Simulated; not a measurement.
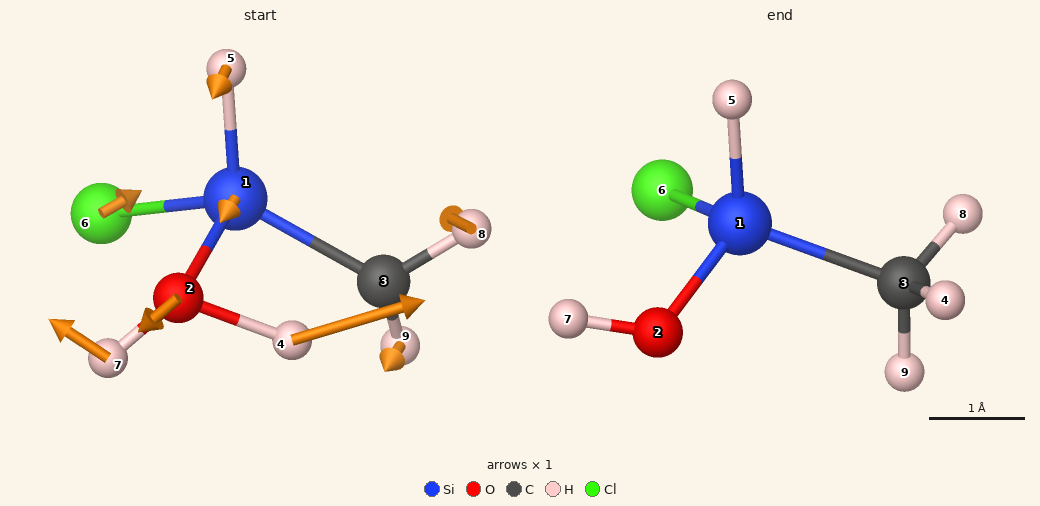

The structure of CH5ClOSi (started from a transition state, displaced along its imaginary mode) before (left) and after (right) a relaxation, at one scale. The orange arrows give the displacements, at their true length.

A ball-and-stick model, seen at a tilt.

Level of theory: RKS PBE0-D4/def2-TZVP.

The input:
```yaml
crystal:
  periodic: [false, false, false]
  atoms:
    - {symbol: Si, position_ang: [-0.017787, 0.468882, 0.565858]}
    - {symbol: O, position_ang: [1.282197, -0.594280, 0.306843]}
    - {symbol: C, position_ang: [-0.673351, 0.179226, -1.072774]}
    - {symbol: H, position_ang: [0.597429, -0.627372, -0.803270]}
    - {symbol: H, position_ang: [0.592464, 1.771541, 0.936236]}
    - {symbol: Cl, position_ang: [-0.921033, -0.308675, 2.251882]}
    - {symbol: H, position_ang: [1.430013, -1.449446, 0.761382]}
    - {symbol: H, position_ang: [-0.747570, 1.038527, -1.769575]}
    - {symbol: H, position_ang: [-1.542462, -0.478404, -1.176682]}
basis:
  gaussian: {orbitals: def2-TZVP}
hamiltonian: {xc: pbe0, dispersion: d4}
relax: {f_tol: 0.005, max_steps: 200}
```

Run as
```bash
dft run in.yaml --threads 4 --pin off --events-out ev --progress --plain --max-ram 9574MiB
```

What changed between the two?

After 19 accepted moves (21 points after the start) the energy has fallen by 281.7 kJ/mol. The largest force component goes from 2.2 to 0.0038 eV/Å. The line search rejected the trial steps at points 7, 13 of the run, counted from 0. H4 moves most after the best rigid fit: 1.47 Å. By element the largest moves are H 1.47 Å, O 0.60 Å, Cl 0.52 Å, Si 0.36 Å, C 0.10 Å. Among the contacts that change: O2–H4 1.305 → 3.047 Å, Si1–H4 1.859 → 2.447 Å, C3–H4 1.529 → 1.093 Å, Si1–O2 1.699 → 1.637 Å. New bonds form, among them: C3–H4 (1.53 → 1.09 Å). Among the angles between lasting bonds that change: O2–Si1–C3 92.3° → 107.5°, C3–Si1–Cl6 121.8° → 109.9°, C3–Si1–H5 121.4° → 113.3°. Among other motions, groups turn about Si1–O2 by about 65°.

The PBE0-D4/def2-TZVP run behind this (9 atoms in its input) needed 51 s of wall time on 4 threads of Arm Neoverse V2. The host was shared, so the time is rough. The program was a development build.
